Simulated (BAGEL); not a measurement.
# CH6BNO (SMILES NCBO): RI-MP2/cc-pVDZ (density fitting with qzvpp-jkfit)

Aim: the energy change on altering one bond length of CH6BNO at RI-MP2/cc-pVDZ (density fitting with qzvpp-jkfit), from 2 runs. 

The calculation is run with BAGEL 1.2.2.

1 further run of the same task is left out (set aside as unsound or not needed).

### Step 1. The system as given

CH6BNO: 10 atoms, total charge 0, spin state singlet. SMILES: `NCBO`. The shape is that of a PBE0-D4/def2-TZVP optimisation. This is a higher conformer, about 21 kJ/mol above the lowest found by a separate search.

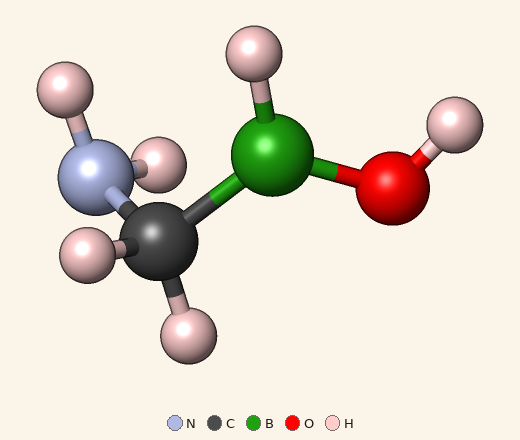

Viewed from a chosen angle; nitrogen light blue, carbon dark grey, boron green, oxygen red, hydrogen pink.

### Step 2. A single-point energy at RI-MP2/cc-pVDZ (density fitting with qzvpp-jkfit)

calc.json

```json
{ "bagel": [

{
  "title": "molecule",
  "basis": "cc-pvdz.json",
  "df_basis": "qzvpp-jkfit",
  "angstrom": true,
  "geometry": [
    { "atom": "N", "xyz": [   -1.414000,   -0.250000,   -0.623800 ] },
    { "atom": "C", "xyz": [   -0.269700,   -0.840100,    0.108200 ] },
    { "atom": "B", "xyz": [    0.693000,    0.337600,    0.484300 ] },
    { "atom": "O", "xyz": [    1.835400,    0.517600,   -0.226100 ] },
    { "atom": "H", "xyz": [   -1.090500,    0.234300,   -1.453200 ] },
    { "atom": "H", "xyz": [   -1.888600,    0.437000,   -0.048900 ] },
    { "atom": "H", "xyz": [    0.199100,   -1.587200,   -0.538100 ] },
    { "atom": "H", "xyz": [   -0.666000,   -1.375000,    0.975500 ] },
    { "atom": "H", "xyz": [    0.378300,    1.154100,    1.316700 ] },
    { "atom": "H", "xyz": [    2.306200,    1.320700,    0.008300 ] }
  ]
},
{ "title": "hf" },
{ "title": "mp2", "ncore": 4 }

]}
```

The basis set cc-pVDZ is read from a file made from the Basis Set Exchange's data (not shown).

On the command line:

```
BAGEL_NUM_THREADS=1 BAGEL calc.json > calc.out
```

Standard output:

```text
* using 1 threads per process

  ===============================================================
  ===============================================================

  *** Geometry ***

  { "atom" : "N", "xyz" : [     -2.672073,     -0.472432,     -1.178811 ] },
  { "atom" : "C", "xyz" : [     -0.509659,     -1.587559,      0.204468 ] },
  { "atom" : "B", "xyz" : [      1.309580,      0.637972,      0.915194 ] },
  { "atom" : "O", "xyz" : [      3.468403,      0.978122,     -0.427267 ] },
  { "atom" : "H", "xyz" : [     -2.060746,      0.442763,     -2.746150 ] },
  { "atom" : "H", "xyz" : [     -3.568937,      0.825810,     -0.092408 ] },
  { "atom" : "H", "xyz" : [      0.376244,     -2.999373,     -1.016862 ] },
  { "atom" : "H", "xyz" : [     -1.258558,     -2.598373,      1.843428 ] },
  { "atom" : "H", "xyz" : [      0.714883,      2.180933,      2.488202 ] },
  { "atom" : "H", "xyz" : [      4.358086,      2.495761,      0.015685 ] },

  Number of auxiliary basis functions:      412

  Since a DF basis is specified, we compute 2- and 3-index integrals:
    o Being stored without compression. Storage requirement is 0.024 GB

  Number of basis functions:       86
  Number of electrons      :       32

    * METHOD: MOLECULE                             0.16

  *** RHF ***

  === Nuclear Repulsion ===
   113.7116523816

      * DIIS with orbital gradients will be used.

  === RHF iteration (cc-pvdz.json) ===
      0       -195.13176693          0.01904235           0.04
      1       -195.32436137          0.01211247           0.03
      2       -195.40417287          0.00170217           0.03
      3       -195.40622147          0.00055200           0.03
      4       -195.40639456          0.00013748           0.03
      5       -195.40641062          0.00004459           0.03
      6       -195.40641275          0.00001959           0.03
      7       -195.40641333          0.00000593           0.03
      8       -195.40641338          0.00000193           0.03
      9       -195.40641339          0.00000071           0.03
     10       -195.40641339          0.00000021           0.03
     11       -195.40641339          0.00000009           0.03
     12       -195.40641339          0.00000003           0.03
     13       -195.40641339          0.00000001           0.03
     14       -195.40641339          0.00000000           0.03
    * SCF iteration converged.

    * Permanent dipole moment:
           (   -0.418912,    -0.791209,    -0.308275) a.u.

    * METHOD: HF                                   0.61

  *** RHF ***

  === Nuclear Repulsion ===
   113.7116523816

      * DIIS with orbital gradients will be used.

  === RHF iteration (cc-pvdz.json) ===
      0       -195.40641339          0.00000000           0.03
    * SCF iteration converged.

    * Permanent dipole moment:
           (   -0.418912,    -0.791209,    -0.308275) a.u.

  === DF-MP2 calculation ===

    * freezing 4 orbitals
    * 3-index integral transformation done
    * assembly done

      MP2 correlation energy:   -0.5883532454      0.03

      MP2 total energy:       -195.9947666356

    * METHOD: MP2                                  0.11

  ===============================================================
```

Run time: 1.1 s. Hardware: 1 thread of Intel Xeon 6975P-C (Granite Rapids), shared host; peak memory 0.1 GiB.

### Step 3. The distorted shape, same level

mp2.json

```json
{ "bagel" : [

{
  "title" : "molecule",
  "basis" : "cc-pvdz.json",
  "df_basis" : "qzvpp-jkfit",
  "angstrom" : "true",
  "geometry" : [
    { "atom" : "N", "xyz" : [   -1.462531,   -0.322655,   -0.499374 ] },
    { "atom" : "C", "xyz" : [   -0.318231,   -0.912755,    0.232626 ] },
    { "atom" : "B", "xyz" : [    0.644469,    0.264945,    0.608726 ] },
    { "atom" : "O", "xyz" : [    1.786869,    0.444945,   -0.101674 ] },
    { "atom" : "H", "xyz" : [   -1.090500,    0.234300,   -1.453200 ] },
    { "atom" : "H", "xyz" : [   -1.937131,    0.364345,    0.075526 ] },
    { "atom" : "H", "xyz" : [    0.150569,   -1.659855,   -0.413674 ] },
    { "atom" : "H", "xyz" : [   -0.714531,   -1.447655,    1.099926 ] },
    { "atom" : "H", "xyz" : [    0.329769,    1.081445,    1.441126 ] },
    { "atom" : "H", "xyz" : [    2.257669,    1.248045,    0.132726 ] }
  ]
},
{
  "title" : "hf"
},
{
  "title" : "mp2",
  "ncore" : 4
}

]}
```

The basis set cc-pVDZ is read from a file made from the Basis Set Exchange's data (not shown).

On the command line:

```
BAGEL_NUM_THREADS=1 BAGEL mp2.json > mp2.out
```

Standard output:

```text
* using 1 threads per process

  ===============================================================
  ===============================================================

  *** Geometry ***

  { "atom" : "N", "xyz" : [     -2.763783,     -0.609730,     -0.943680 ] },
  { "atom" : "C", "xyz" : [     -0.601369,     -1.724857,      0.439599 ] },
  { "atom" : "B", "xyz" : [      1.217870,      0.500673,      1.150325 ] },
  { "atom" : "O", "xyz" : [      3.376693,      0.840824,     -0.192136 ] },
  { "atom" : "H", "xyz" : [     -2.060746,      0.442763,     -2.746150 ] },
  { "atom" : "H", "xyz" : [     -3.660647,      0.688512,      0.142723 ] },
  { "atom" : "H", "xyz" : [      0.284534,     -3.136671,     -0.781731 ] },
  { "atom" : "H", "xyz" : [     -1.350268,     -2.735671,      2.078559 ] },
  { "atom" : "H", "xyz" : [      0.623173,      2.043635,      2.723333 ] },
  { "atom" : "H", "xyz" : [      4.266376,      2.358463,      0.250816 ] },

  Number of auxiliary basis functions:      412

  Since a DF basis is specified, we compute 2- and 3-index integrals:
    o Being stored without compression. Storage requirement is 0.024 GB

  Number of basis functions:       86
  Number of electrons      :       32

    * METHOD: MOLECULE                             0.16

  *** RHF ***

  === Nuclear Repulsion ===
   113.0906418880

      * DIIS with orbital gradients will be used.

  === RHF iteration (cc-pvdz.json) ===
      0       -195.11586899          0.01876818           0.03
      1       -195.30611578          0.01215517           0.03
      2       -195.38755788          0.00171591           0.03
      3       -195.38978477          0.00051708           0.03
      4       -195.38995096          0.00014635           0.03
      5       -195.38997176          0.00005137           0.03
      6       -195.38997495          0.00002344           0.03
      7       -195.38997579          0.00000714           0.03
      8       -195.38997586          0.00000245           0.03
      9       -195.38997587          0.00000094           0.03
     10       -195.38997587          0.00000029           0.03
     11       -195.38997587          0.00000013           0.03
     12       -195.38997587          0.00000005           0.03
     13       -195.38997587          0.00000002           0.03
     14       -195.38997587          0.00000001           0.03
    * SCF iteration converged.

    * Permanent dipole moment:
           (   -0.423576,    -0.783041,    -0.321178) a.u.

    * METHOD: HF                                   0.57

  *** RHF ***

  === Nuclear Repulsion ===
   113.0906418880

      * DIIS with orbital gradients will be used.

  === RHF iteration (cc-pvdz.json) ===
      0       -195.38997587          0.00000000           0.03
    * SCF iteration converged.

    * Permanent dipole moment:
           (   -0.423576,    -0.783041,    -0.321178) a.u.

  === DF-MP2 calculation ===

    * freezing 4 orbitals
    * 3-index integral transformation done
    * assembly done

      MP2 correlation energy:   -0.5923315688      0.03

      MP2 total energy:       -195.9823074388

    * METHOD: MP2                                  0.10

  ===============================================================
```

Run time: 0.99 s. Hardware: 1 thread of Intel Xeon 6975P-C (Granite Rapids), shared host; peak memory 0.1 GiB.

### Step 4. Results

Level: RI-MP2/cc-pVDZ (density fitting with qzvpp-jkfit), 4 core orbitals frozen.

```
                                                         quantity          value
                                        first shape: total energy  -195.99477 Eh
         first shape: correlation energy (4 core orbitals frozen)     -588.4 mEh
                                    distorted shape: total energy  -195.98231 Eh
     distorted shape: correlation energy (4 core orbitals frozen)     -592.3 mEh
energy change with the N1–H5 bond stretched from 1.013 to 1.165 Å       0.339 eV
```

**Reading.** With the N1–H5 bond stretched from 1.013 to 1.165 Å the energy rises by 0.34 eV (32.7 kJ/mol). The first shape isn't relaxed at this level, so the change isn't measured from a minimum.
